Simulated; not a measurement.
**Run report: GaH3Cl, molecular dynamics (part 1 of 3)**

GaH3Cl, multiplicity 2, computed with UKS PBE/def2-SVP.

It belongs to a series of runs on one base structure; here: dynamics from the highest image of the converged band. Figures and captions count atoms from 1; the log counts them from 0 in places.

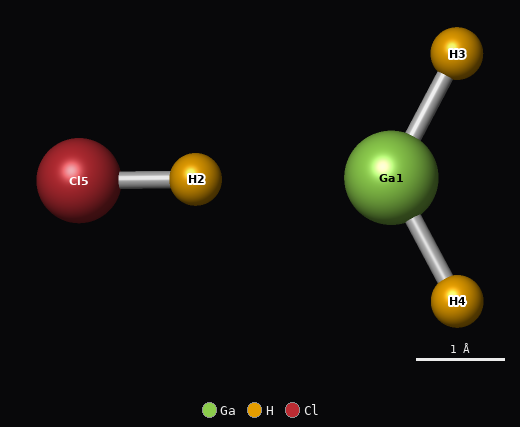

The starting structure (ball-and-stick view, seen on its broad side; atoms are numbered from 1 in the order of the input). Sticks mark near contacts. Bond lengths as drawn: Cl–H 1.35 Å and Ga–H 1.60 Å.

### The input
```yaml
crystal:
  periodic: [false, false, false]
  atoms:
    - { symbol: Ga, position_ang: [0.056964, -0.06738, -0.110616] }
    - { symbol: H, position_ang: [-0.104636, 0.006508, 2.115478] }
    - { symbol: H, position_ang: [1.518086, -0.201825, -0.751142] }
    - { symbol: H, position_ang: [-1.293331, 0.05967, -0.961299] }
    - { symbol: Cl, position_ang: [-0.177083, 0.203028, 3.447578] }
magnetization:
  spin_polarized: true
  initial_magnetization: 1
basis:
  gaussian: { orbitals: def2-SVP }
hamiltonian:
  xc: pbe
md:
  timestep: 0.5
  n_steps: 200
  ensemble: nve
  temperature: 300.0
  initial_velocities: maxwell_boltzmann
  seed: 2924
```

Command:
```bash
dft run input.yaml --threads 1 --pin off --max-ram 2048MiB --backend cpu --events-out ev --progress --plain --runs-dir out
```

### Log
```
Engine: dft, aarch64-unknown-linux-gnu
Functional definition: PBE
  parameter kappa = 0.804
  parameter beta = 0.06672455060314922
  exchange = pbe_x(kappa = kappa, mu = beta*pi^2/3)
  correlation = pbe_c(beta = beta)
724 factors; their error is unknown
mean field evaluation 1: about -64922.3916 eV, gradient 2.1e1 eV
mean field evaluation 2: about -64921.5895 eV, gradient 2.9e1 eV
mean field evaluation 4: about -64923.8502 eV, gradient 4.2e-1 eV
mean field evaluation 8: about -64923.8193 eV, gradient 4.6e-2 eV
mean field evaluation 16: about -64921.7780 eV, gradient 4.3e0 eV
mean field -64923.81929591 eV, -2385.9063521795 hartree, gradient 2.2e-5 eV, S^2 0.751171; 0 other end points of the search recorded, 0 dependent functions left out
the calculation of the forces begins
reference -64923.81933265 eV, -2385.9063535296 hartree; 26, 25 occupied and 39, 40 virtual orbitals, 724 factors
md step     0: t =     0.00 fs  T =   300.0 K  F+E_penalty+E_count = -64923.81929591 eV  E_kin = 0.116334 eV  conserved = -64923.70296191 eV  (27 SCF iters)
these checks for a lower state are left out or cut short: starts, cluster_reference, orbital_swaps, neighbouring_geometries, increment
724 factors; their error is unknown
mean field -64923.81743495 eV, -2385.9062837902 hartree, gradient 2.4e-5 eV, S^2 0.751146; 0 other end points of the search recorded, 0 dependent functions left out
the calculation of the forces begins
reference -64923.81747168 eV, -2385.9062851403 hartree; 26, 25 occupied and 39, 40 virtual orbitals, 724 factors
md step     1: t =     0.50 fs  T =   295.2 K  F+E_penalty+E_count = -64923.81743495 eV  E_kin = 0.114480 eV  conserved = -64923.70295457 eV  (28 SCF iters)
[... from here on the SCF iterations and repeated set-up lines of each step are left out, up to the last step ...]
md step     2: t =     1.00 fs  T =   282.1 K  F+E_penalty+E_count = -64923.81231496 eV  E_kin = 0.109397 eV  conserved = -64923.70291817 eV  (28 SCF iters)
md step     3: t =     1.50 fs  T =   262.2 K  F+E_penalty+E_count = -64923.80454220 eV  E_kin = 0.101687 eV  conserved = -64923.70285547 eV  (27 SCF iters)
md step     4: t =     2.00 fs  T =   238.2 K  F+E_penalty+E_count = -64923.79513181 eV  E_kin = 0.092358 eV  conserved = -64923.70277376 eV  (27 SCF iters)
md step     5: t =     2.50 fs  T =   213.3 K  F+E_penalty+E_count = -64923.78538372 eV  E_kin = 0.082698 eV  conserved = -64923.70268609 eV  (27 SCF iters)
md step     6: t =     3.00 fs  T =   191.0 K  F+E_penalty+E_count = -64923.77668659 eV  E_kin = 0.074080 eV  conserved = -64923.70260685 eV  (26 SCF iters)
md step     7: t =     3.50 fs  T =   174.7 K  F+E_penalty+E_count = -64923.77029013 eV  E_kin = 0.067740 eV  conserved = -64923.70254998 eV  (26 SCF iters)
md step     8: t =     4.00 fs  T =   166.5 K  F+E_penalty+E_count = -64923.76708862 eV  E_kin = 0.064563 eV  conserved = -64923.70252558 eV  (26 SCF iters)
md step     9: t =     4.50 fs  T =   167.4 K  F+E_penalty+E_count = -64923.76746607 eV  E_kin = 0.064929 eV  conserved = -64923.70253738 eV  (27 SCF iters)
md step    10: t =     5.00 fs  T =   177.0 K  F+E_penalty+E_count = -64923.77123855 eV  E_kin = 0.068656 eV  conserved = -64923.70258211 eV  (27 SCF iters)
md step    11: t =     5.50 fs  T =   193.5 K  F+E_penalty+E_count = -64923.77770423 eV  E_kin = 0.075054 eV  conserved = -64923.70265046 eV  (27 SCF iters)
md step    12: t =     6.00 fs  T =   214.2 K  F+E_penalty+E_count = -64923.78578549 eV  E_kin = 0.083056 eV  conserved = -64923.70272993 eV  (27 SCF iters)
md step    13: t =     6.50 fs  T =   235.7 K  F+E_penalty+E_count = -64923.79422495 eV  E_kin = 0.091418 eV  conserved = -64923.70280699 eV  (27 SCF iters)
md step    14: t =     7.00 fs  T =   255.1 K  F+E_penalty+E_count = -64923.80179388 eV  E_kin = 0.098923 eV  conserved = -64923.70287077 eV  (27 SCF iters)
md step    15: t =     7.50 fs  T =   269.6 K  F+E_penalty+E_count = -64923.80746882 eV  E_kin = 0.104556 eV  conserved = -64923.70291294 eV  (27 SCF iters)
md step    16: t =     8.00 fs  T =   277.5 K  F+E_penalty+E_count = -64923.81055645 eV  E_kin = 0.107626 eV  conserved = -64923.70293048 eV  (27 SCF iters)
md step    17: t =     8.50 fs  T =   278.1 K  F+E_penalty+E_count = -64923.81074887 eV  E_kin = 0.107825 eV  conserved = -64923.70292379 eV  (26 SCF iters)
md step    18: t =     9.00 fs  T =   271.3 K  F+E_penalty+E_count = -64923.80811949 eV  E_kin = 0.105223 eV  conserved = -64923.70289655 eV  (28 SCF iters)
md step    19: t =     9.50 fs  T =   258.4 K  F+E_penalty+E_count = -64923.80307033 eV  E_kin = 0.100215 eV  conserved = -64923.70285529 eV  (29 SCF iters)
md step    20: t =    10.00 fs  T =   241.0 K  F+E_penalty+E_count = -64923.79624484 eV  E_kin = 0.093440 eV  conserved = -64923.70280512 eV  (28 SCF iters)
md step    21: t =    10.50 fs  T =   221.0 K  F+E_penalty+E_count = -64923.78843262 eV  E_kin = 0.085681 eV  conserved = -64923.70275154 eV  (28 SCF iters)
md step    22: t =    11.00 fs  T =   200.6 K  F+E_penalty+E_count = -64923.78047230 eV  E_kin = 0.077771 eV  conserved = -64923.70270140 eV  (28 SCF iters)
md step    23: t =    11.50 fs  T =   181.8 K  F+E_penalty+E_count = -64923.77315832 eV  E_kin = 0.070500 eV  conserved = -64923.70265832 eV  (28 SCF iters)
md step    24: t =    12.00 fs  T =   166.4 K  F+E_penalty+E_count = -64923.76717077 eV  E_kin = 0.064544 eV  conserved = -64923.70262634 eV  (28 SCF iters)
md step    25: t =    12.50 fs  T =   155.8 K  F+E_penalty+E_count = -64923.76301695 eV  E_kin = 0.060409 eV  conserved = -64923.70260763 eV  (28 SCF iters)
md step    26: t =    13.00 fs  T =   150.6 K  F+E_penalty+E_count = -64923.76099566 eV  E_kin = 0.058392 eV  conserved = -64923.70260348 eV  (27 SCF iters)
md step    27: t =    13.50 fs  T =   151.0 K  F+E_penalty+E_count = -64923.76117949 eV  E_kin = 0.058566 eV  conserved = -64923.70261302 eV  (27 SCF iters)
md step    28: t =    14.00 fs  T =   156.8 K  F+E_penalty+E_count = -64923.76342131 eV  E_kin = 0.060786 eV  conserved = -64923.70263491 eV  (27 SCF iters)
md step    29: t =    14.50 fs  T =   166.9 K  F+E_penalty+E_count = -64923.76737942 eV  E_kin = 0.064713 eV  conserved = -64923.70266609 eV  (27 SCF iters)
md step    30: t =    15.00 fs  T =   180.2 K  F+E_penalty+E_count = -64923.77256560 eV  E_kin = 0.069863 eV  conserved = -64923.70270239 eV  (26 SCF iters)
md step    31: t =    15.50 fs  T =   195.1 K  F+E_penalty+E_count = -64923.77841096 eV  E_kin = 0.075672 eV  conserved = -64923.70273921 eV  (26 SCF iters)
md step    32: t =    16.00 fs  T =   210.4 K  F+E_penalty+E_count = -64923.78434158 eV  E_kin = 0.081570 eV  conserved = -64923.70277187 eV  (27 SCF iters)
md step    33: t =    16.50 fs  T =   224.5 K  F+E_penalty+E_count = -64923.78985246 eV  E_kin = 0.087056 eV  conserved = -64923.70279653 eV  (27 SCF iters)
md step    34: t =    17.00 fs  T =   236.6 K  F+E_penalty+E_count = -64923.79456429 eV  E_kin = 0.091753 eV  conserved = -64923.70281143 eV  (27 SCF iters)
md step    35: t =    17.50 fs  T =   246.1 K  F+E_penalty+E_count = -64923.79824835 eV  E_kin = 0.095430 eV  conserved = -64923.70281803 eV  (28 SCF iters)
md step    36: t =    18.00 fs  T =   252.7 K  F+E_penalty+E_count = -64923.80081038 eV  E_kin = 0.097991 eV  conserved = -64923.70281909 eV  (27 SCF iters)
md step    37: t =    18.50 fs  T =   256.4 K  F+E_penalty+E_count = -64923.80224305 eV  E_kin = 0.099427 eV  conserved = -64923.70281653 eV  (26 SCF iters)
md step    38: t =    19.00 fs  T =   257.3 K  F+E_penalty+E_count = -64923.80257695 eV  E_kin = 0.099760 eV  conserved = -64923.70281670 eV  (27 SCF iters)
md step    39: t =    19.50 fs  T =   255.3 K  F+E_penalty+E_count = -64923.80183114 eV  E_kin = 0.099014 eV  conserved = -64923.70281741 eV  (27 SCF iters)
md step    40: t =    20.00 fs  T =   250.7 K  F+E_penalty+E_count = -64923.80002274 eV  E_kin = 0.097207 eV  conserved = -64923.70281555 eV  (25 SCF iters)
md step    41: t =    20.50 fs  T =   243.4 K  F+E_penalty+E_count = -64923.79720940 eV  E_kin = 0.094403 eV  conserved = -64923.70280668 eV  (28 SCF iters)
md step    42: t =    21.00 fs  T =   234.1 K  F+E_penalty+E_count = -64923.79355311 eV  E_kin = 0.090766 eV  conserved = -64923.70278705 eV  (26 SCF iters)
md step    43: t =    21.50 fs  T =   223.4 K  F+E_penalty+E_count = -64923.78936990 eV  E_kin = 0.086613 eV  conserved = -64923.70275700 eV  (27 SCF iters)
md step    44: t =    22.00 fs  T =   212.5 K  F+E_penalty+E_count = -64923.78512930 eV  E_kin = 0.082409 eV  conserved = -64923.70272040 eV  (26 SCF iters)
md step    45: t =    22.50 fs  T =   203.0 K  F+E_penalty+E_count = -64923.78139558 eV  E_kin = 0.078711 eV  conserved = -64923.70268409 eV  (26 SCF iters)
md step    46: t =    23.00 fs  T =   196.2 K  F+E_penalty+E_count = -64923.77872273 eV  E_kin = 0.076067 eV  conserved = -64923.70265610 eV  (26 SCF iters)
md step    47: t =    23.50 fs  T =   193.1 K  F+E_penalty+E_count = -64923.77753488 eV  E_kin = 0.074892 eV  conserved = -64923.70264283 eV  (26 SCF iters)
md step    48: t =    24.00 fs  T =   194.4 K  F+E_penalty+E_count = -64923.77803075 eV  E_kin = 0.075384 eV  conserved = -64923.70264698 eV  (26 SCF iters)
md step    49: t =    24.50 fs  T =   199.8 K  F+E_penalty+E_count = -64923.78014100 eV  E_kin = 0.077474 eV  conserved = -64923.70266727 eV  (25 SCF iters)
md step    50: t =    25.00 fs  T =   208.5 K  F+E_penalty+E_count = -64923.78354723 eV  E_kin = 0.080848 eV  conserved = -64923.70269887 eV  (24 SCF iters)
md step    51: t =    25.50 fs  T =   219.2 K  F+E_penalty+E_count = -64923.78775433 eV  E_kin = 0.085019 eV  conserved = -64923.70273525 eV  (27 SCF iters)
md step    52: t =    26.00 fs  T =   230.6 K  F+E_penalty+E_count = -64923.79219124 eV  E_kin = 0.089422 eV  conserved = -64923.70276950 eV  (27 SCF iters)
md step    53: t =    26.50 fs  T =   241.2 K  F+E_penalty+E_count = -64923.79631403 eV  E_kin = 0.093518 eV  conserved = -64923.70279636 eV  (27 SCF iters)
md step    54: t =    27.00 fs  T =   249.8 K  F+E_penalty+E_count = -64923.79968593 eV  E_kin = 0.096873 eV  conserved = -64923.70281327 eV  (27 SCF iters)
md step    55: t =    27.50 fs  T =   255.8 K  F+E_penalty+E_count = -64923.80201990 eV  E_kin = 0.099200 eV  conserved = -64923.70282012 eV  (27 SCF iters)
md step    56: t =    28.00 fs  T =   258.8 K  F+E_penalty+E_count = -64923.80318244 eV  E_kin = 0.100363 eV  conserved = -64923.70281918 eV  (26 SCF iters)
md step    57: t =    28.50 fs  T =   258.8 K  F+E_penalty+E_count = -64923.80316571 eV  E_kin = 0.100350 eV  conserved = -64923.70281560 eV  (26 SCF iters)
md step    58: t =    29.00 fs  T =   255.9 K  F+E_penalty+E_count = -64923.80203284 eV  E_kin = 0.099224 eV  conserved = -64923.70280893 eV  (26 SCF iters)
md step    59: t =    29.50 fs  T =   250.3 K  F+E_penalty+E_count = -64923.79988052 eV  E_kin = 0.097077 eV  conserved = -64923.70280379 eV  (25 SCF iters)
md step    60: t =    30.00 fs  T =   242.4 K  F+E_penalty+E_count = -64923.79679625 eV  E_kin = 0.093996 eV  conserved = -64923.70280027 eV  (26 SCF iters)
md step    61: t =    30.50 fs  T =   232.2 K  F+E_penalty+E_count = -64923.79285693 eV  E_kin = 0.090061 eV  conserved = -64923.70279616 eV  (27 SCF iters)
md step    62: t =    31.00 fs  T =   220.2 K  F+E_penalty+E_count = -64923.78816025 eV  E_kin = 0.085373 eV  conserved = -64923.70278744 eV  (27 SCF iters)
md step    63: t =    31.50 fs  T =   206.6 K  F+E_penalty+E_count = -64923.78288687 eV  E_kin = 0.080117 eV  conserved = -64923.70276938 eV  (27 SCF iters)
md step    64: t =    32.00 fs  T =   192.5 K  F+E_penalty+E_count = -64923.77737333 eV  E_kin = 0.074636 eV  conserved = -64923.70273773 eV  (26 SCF iters)
md step    65: t =    32.50 fs  T =   179.2 K  F+E_penalty+E_count = -64923.77216501 eV  E_kin = 0.069473 eV  conserved = -64923.70269238 eV  (26 SCF iters)
md step    66: t =    33.00 fs  T =   168.6 K  F+E_penalty+E_count = -64923.76800640 eV  E_kin = 0.065367 eV  conserved = -64923.70263980 eV  (26 SCF iters)
md step    67: t =    33.50 fs  T =   162.8 K  F+E_penalty+E_count = -64923.76573908 eV  E_kin = 0.063147 eV  conserved = -64923.70259203 eV  (25 SCF iters)
md step    68: t =    34.00 fs  T =   163.9 K  F+E_penalty+E_count = -64923.76611281 eV  E_kin = 0.063549 eV  conserved = -64923.70256424 eV  (26 SCF iters)
md step    69: t =    34.50 fs  T =   172.7 K  F+E_penalty+E_count = -64923.76955413 eV  E_kin = 0.066985 eV  conserved = -64923.70256881 eV  (26 SCF iters)
md step    70: t =    35.00 fs  T =   189.2 K  F+E_penalty+E_count = -64923.77597691 eV  E_kin = 0.073366 eV  conserved = -64923.70261110 eV  (27 SCF iters)
md step    71: t =    35.50 fs  T =   211.5 K  F+E_penalty+E_count = -64923.78471113 eV  E_kin = 0.082026 eV  conserved = -64923.70268512 eV  (26 SCF iters)
md step    72: t =    36.00 fs  T =   236.8 K  F+E_penalty+E_count = -64923.79459416 eV  E_kin = 0.091818 eV  conserved = -64923.70277605 eV  (27 SCF iters)
md step    73: t =    36.50 fs  T =   261.3 K  F+E_penalty+E_count = -64923.80419584 eV  E_kin = 0.101331 eV  conserved = -64923.70286511 eV  (27 SCF iters)
md step    74: t =    37.00 fs  T =   281.5 K  F+E_penalty+E_count = -64923.81210494 eV  E_kin = 0.109168 eV  conserved = -64923.70293656 eV  (26 SCF iters)
md step    75: t =    37.50 fs  T =   294.5 K  F+E_penalty+E_count = -64923.81718473 eV  E_kin = 0.114207 eV  conserved = -64923.70297818 eV  (26 SCF iters)
md step    76: t =    38.00 fs  T =   298.5 K  F+E_penalty+E_count = -64923.81875100 eV  E_kin = 0.115764 eV  conserved = -64923.70298651 eV  (26 SCF iters)
md step    77: t =    38.50 fs  T =   293.1 K  F+E_penalty+E_count = -64923.81664137 eV  E_kin = 0.113677 eV  conserved = -64923.70296440 eV  (26 SCF iters)
md step    78: t =    39.00 fs  T =   279.2 K  F+E_penalty+E_count = -64923.81119372 eV  E_kin = 0.108278 eV  conserved = -64923.70291589 eV  (26 SCF iters)
md step    79: t =    39.50 fs  T =   258.7 K  F+E_penalty+E_count = -64923.80317038 eV  E_kin = 0.100322 eV  conserved = -64923.70284833 eV  (26 SCF iters)
md step    80: t =    40.00 fs  T =   234.3 K  F+E_penalty+E_count = -64923.79364164 eV  E_kin = 0.090872 eV  conserved = -64923.70276998 eV  (26 SCF iters)
md step    81: t =    40.50 fs  T =   209.3 K  F+E_penalty+E_count = -64923.78385085 eV  E_kin = 0.081161 eV  conserved = -64923.70268981 eV  (26 SCF iters)
md step    82: t =    41.00 fs  T =   186.8 K  F+E_penalty+E_count = -64923.77506857 eV  E_kin = 0.072451 eV  conserved = -64923.70261726 eV  (27 SCF iters)
md step    83: t =    41.50 fs  T =   169.9 K  F+E_penalty+E_count = -64923.76844290 eV  E_kin = 0.065881 eV  conserved = -64923.70256143 eV  (27 SCF iters)
md step    84: t =    42.00 fs  T =   160.7 K  F+E_penalty+E_count = -64923.76485684 eV  E_kin = 0.062327 eV  conserved = -64923.70252975 eV  (27 SCF iters)
md step    85: t =    42.50 fs  T =   160.6 K  F+E_penalty+E_count = -64923.76480931 eV  E_kin = 0.062282 eV  conserved = -64923.70252729 eV  (24 SCF iters)
md step    86: t =    43.00 fs  T =   169.6 K  F+E_penalty+E_count = -64923.76833607 eV  E_kin = 0.065780 eV  conserved = -64923.70255573 eV  (26 SCF iters)
md step    87: t =    43.50 fs  T =   186.6 K  F+E_penalty+E_count = -64923.77498600 eV  E_kin = 0.072373 eV  conserved = -64923.70261260 eV  (26 SCF iters)
md step    88: t =    44.00 fs  T =   209.3 K  F+E_penalty+E_count = -64923.78386211 eV  E_kin = 0.081171 eV  conserved = -64923.70269147 eV  (26 SCF iters)
md step    89: t =    44.50 fs  T =   234.5 K  F+E_penalty+E_count = -64923.79372632 eV  E_kin = 0.090944 eV  conserved = -64923.70278265 eV  (26 SCF iters)
md step    90: t =    45.00 fs  T =   258.6 K  F+E_penalty+E_count = -64923.80315864 eV  E_kin = 0.100286 eV  conserved = -64923.70287287 eV  (26 SCF iters)
md step    91: t =    45.50 fs  T =   278.0 K  F+E_penalty+E_count = -64923.81075975 eV  E_kin = 0.107811 eV  conserved = -64923.70294848 eV  (25 SCF iters)
md step    92: t =    46.00 fs  T =   289.8 K  F+E_penalty+E_count = -64923.81536962 eV  E_kin = 0.112373 eV  conserved = -64923.70299615 eV  (26 SCF iters)
md step    93: t =    46.50 fs  T =   292.1 K  F+E_penalty+E_count = -64923.81627557 eV  E_kin = 0.113270 eV  conserved = -64923.70300524 eV  (26 SCF iters)
md step    94: t =    47.00 fs  T =   284.7 K  F+E_penalty+E_count = -64923.81336979 eV  E_kin = 0.110398 eV  conserved = -64923.70297193 eV  (26 SCF iters)
md step    95: t =    47.50 fs  T =   269.0 K  F+E_penalty+E_count = -64923.80720611 eV  E_kin = 0.104303 eV  conserved = -64923.70290333 eV  (26 SCF iters)
md step    96: t =    48.00 fs  T =   247.8 K  F+E_penalty+E_count = -64923.79890567 eV  E_kin = 0.096095 eV  conserved = -64923.70281059 eV  (26 SCF iters)
md step    97: t =    48.50 fs  T =   224.9 K  F+E_penalty+E_count = -64923.78992883 eV  E_kin = 0.087211 eV  conserved = -64923.70271813 eV  (26 SCF iters)
md step    98: t =    49.00 fs  T =   203.9 K  F+E_penalty+E_count = -64923.78172039 eV  E_kin = 0.079071 eV  conserved = -64923.70264951 eV  (26 SCF iters)
md step    99: t =    49.50 fs  T =   187.6 K  F+E_penalty+E_count = -64923.77535879 eV  E_kin = 0.072740 eV  conserved = -64923.70261896 eV  (26 SCF iters)
md step   100: t =    50.00 fs  T =   177.2 K  F+E_penalty+E_count = -64923.77132789 eV  E_kin = 0.068699 eV  conserved = -64923.70262849 eV  (26 SCF iters)
md step   101: t =    50.50 fs  T =   172.3 K  F+E_penalty+E_count = -64923.76948781 eV  E_kin = 0.066821 eV  conserved = -64923.70266673 eV  (27 SCF iters)
md step   102: t =    51.00 fs  T =   171.6 K  F+E_penalty+E_count = -64923.76924744 eV  E_kin = 0.066532 eV  conserved = -64923.70271518 eV  (26 SCF iters)
md step   103: t =    51.50 fs  T =   173.0 K  F+E_penalty+E_count = -64923.76984779 eV  E_kin = 0.067093 eV  conserved = -64923.70275528 eV  (26 SCF iters)
md step   104: t =    52.00 fs  T =   175.0 K  F+E_penalty+E_count = -64923.77063999 eV  E_kin = 0.067864 eV  conserved = -64923.70277640 eV  (26 SCF iters)
md step   105: t =    52.50 fs  T =   176.6 K  F+E_penalty+E_count = -64923.77125828 eV  E_kin = 0.068482 eV  conserved = -64923.70277647 eV  (28 SCF iters)
md step   106: t =    53.00 fs  T =   177.7 K  F+E_penalty+E_count = -64923.77166045 eV  E_kin = 0.068900 eV  conserved = -64923.70276042 eV  (26 SCF iters)
```

Cost: the PBE/def2-SVP dynamics run behind this (5 atoms in its input) took 6.9 min on one thread of Arm Neoverse V1, with a peak memory of 0.12 GiB. The host was shared, so the time is rough. The program was a development build.
